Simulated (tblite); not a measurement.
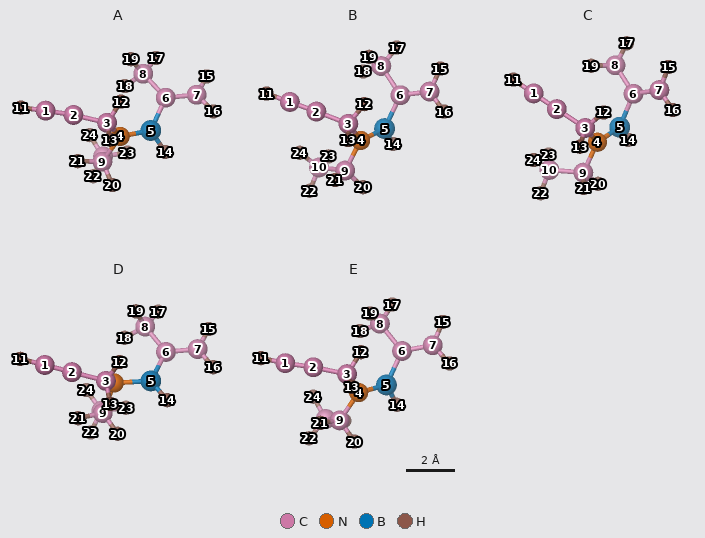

5 geometries from one relaxation of C$_{8}$H$_{14}$BN, in shuffled order. The picture is a ball-and-stick view, seen from a free direction.

Level of theory: GFN2-xTB geometry optimisation, gas phase in tblite. 

Put them in the order of the run, from the start to the converged end.

D, A, E, B, C. They are steps 0, 27, 60, 130, 215, at +1.434 eV, +0.785 eV, +0.220 eV, +0.069 eV relative to the last. The largest move after the best rigid fit is that of H14, 2.50 Å. By element the largest moves are H 2.50 Å, C 1.61 Å, B 0.98 Å, N 0.85 Å. Some distances before and after: N4–B5 1.552 → 1.383 Å, N4–C9 1.485 → 1.450 Å, C2–C3 1.489 → 1.455 Å, C10–H23 1.119 → 1.087 Å. Among the angles between lasting bonds that change: B5–N4–C9 109.2° → 123.5°, C3–N4–B5 108.9° → 122.3°, B5–C6–C8 120.3° → 116.2°. Groups turn about B5–C6 by about 90°. The energy falls by 1.434 eV in 215 geometry steps.

The GFN2-xTB geometry optimisation behind this (24 atoms in its input) took 2.4 s on one thread of Intel Xeon at 2.6 GHz, with a peak memory of 0.19 GiB. The host was shared, so the time is rough.
